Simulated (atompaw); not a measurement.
**Cr: pseudopotential generation**

Chromium (Cr, Z = 24), core [Ne], reference valence 3s2 3p6 3d5.5 4s0.5 4p0, valence charge 14. Level asked for: PAW (atompaw) potential, PBE, scalar-relativistic, made with atompaw 4.2.0.5.

Input file:
```
Cr 24
GGA-PBE scalarrelativistic loggrid 1500 logderivrange -7 5 301
4 4 3 0 0 0
4 0 0.5
4 1 0
3 2 5.5
0 0 0
c
c
v
v
c
v
v
v
2
1.95 1.45 1.90 1.05
n
n
y
2.95
n
custom rrkj gramschmidtortho sinc
3 0 troulliermartins
1.30
1.95
1.25
1.95
1.95
1.95
```

The lines that ask for output files, and the closing END, are left off the end of the input.

Run as:
```bash
atompaw < Cr.input > Cr.log
```

Output:
```
 Completed calculations for Cr (AE)

 Exchange-correlation type: GGA, Perdew-Burke-Ernzerhof

 Radial integration grid is logarithmic
 r0 =   3.4351539E-04 h =   8.2443693E-03   n =      1500 rmax =   8.0000000E+01

 Scalar relativistic calculation

 AEatom converged in  36 iterations
   nz     =  24.00
   delta  =       2.262096734001E-14

 All Electron Orbital energies:
  n  l      occupancy      energy
  1  0      2.0000000E+00 -4.3215282E+02
  2  0      2.0000000E+00 -4.8929151E+01
  3  0      2.0000000E+00 -5.3411737E+00
  4  0      5.0000000E-01 -2.7292452E-01
  2  1      6.0000000E+00 -4.1106866E+01
  3  1      6.0000000E+00 -3.2464757E+00
  4  1      0.0000000E+00 -6.4348065E-02
  3  2      5.5000000E+00 -1.4285186E-01

 Total energy
   Total                    :    -2101.00255817522884

 ---
 Completed calculations for Cr (SC)

 Exchange-correlation type: GGA, Perdew-Burke-Ernzerhof

 Radial integration grid is logarithmic
 r0 =   3.4351539E-04 h =   8.2443693E-03   n =      1500 rmax =   8.0000000E+01

 Scalar relativistic calculation

 SCatom converged in   5 iterations
   nz     =  24.00
   delta  =       7.672066583142E-17

 Valence Electron Orbital energies:
  n  l      occupancy      energy
   3  0      2.0000000E+00 -5.3411737E+00
   4  0      5.0000000E-01 -2.7292452E-01
   3  1      6.0000000E+00 -3.2464757E+00
   4  1      0.0000000E+00 -6.4348065E-02
   3  2      5.5000000E+00 -1.4285186E-01

 Total energy
   Total                    :    -2101.00255817116795
   Valence                  :     -247.47466353335807

 PAW parameters:
       lmax =            2
         rc =    1.9579329732961110
        irc =         1050
   rc_shape =    1.4550370874282961
    rc_vloc =    1.9100927668370284
    rc_core =    1.0548635798128918
   Vloc: Norm-conserving Troullier-Martins with l= 3;e=   0.0000E+00
   Projector type: RRKJ pseudization + Gram-Schmidt ortho.
   Sinc^2 compensation charge shape zeroed at   1.4550E+00

 Number of basis functions     6
 No.   n  nodes  l      Energy         Cp coeff         Occ
  1    3    2    0   -0.5341174E+01  0.1000000E+01  0.2000000E+01
  2    4    3    0   -0.2729245E+00 -0.2147944E-01  0.5000000E+00
  3    3    1    1   -0.3246476E+01  0.1000000E+01  0.6000000E+01
  4    4    2    1   -0.6434806E-01  0.1068807E+01  0.0000000E+00
  5    3    0    2   -0.1428519E+00  0.1000000E+01  0.5500000E+01
  6  999    1    2    0.2950000E+01 -0.2502759E+00  0.0000000E+00

 Eigenvalues of overlap operator (in the basis of projectors):
    1       -1.39811871E+00
    2       -6.50304913E-01
    3        2.98107792E+00
    4        7.13628410E+01
    5        7.28064334E+02
    6        2.63397814E+04

The overlap operator has at least one negative eigenvalue!
It might be not positive definite...
Program is stopping.
This probably means that your projectors are too similar
or that your PAW basis is incomplete.
Advice: try to change your input parameters (f.i. : reference energies).
```

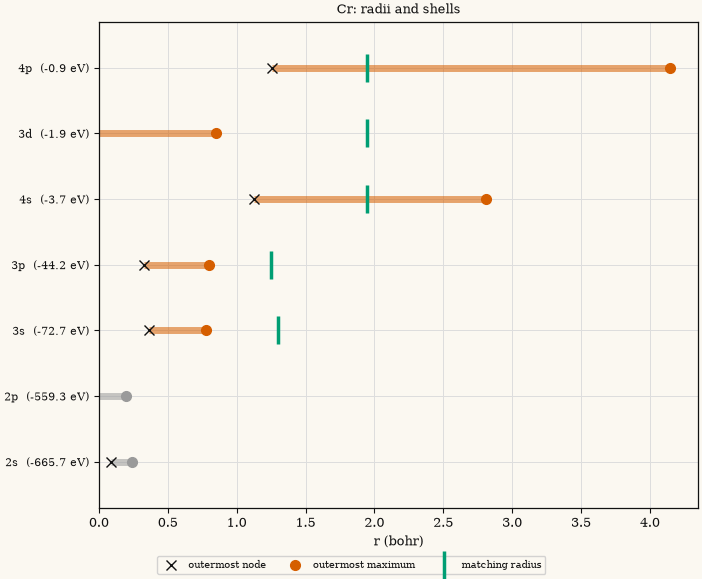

Outer shells of the all-electron reference atom: each bar runs from the outermost node (or the nucleus) to the outermost maximum of u(r); the tick is the radius chosen for the pseudo-wave. Shells without a tick have no pseudo-wave of their own. Levels, nodes and maxima are from ld1.x, scalar-relativistic.

- Radii against the shells: 3s: 1.30 bohr, outside the maximum; 3p: 1.25 bohr, outside the maximum; 4s: 1.95 bohr, between node and maximum; 3d: 1.95 bohr, outside the maximum; 4p: 1.95 bohr, between node and maximum.

What the run reported:

- outcome: ended with an error
- hardware: 1 CPU thread, shared host
- wall time: 7.4 s

Diagnosis:

The generator stopped with the message “atompaw: The overlap operator has at least one negative eigenvalue!”. In words: the overlap operator built from these waves and projectors is not positive definite.
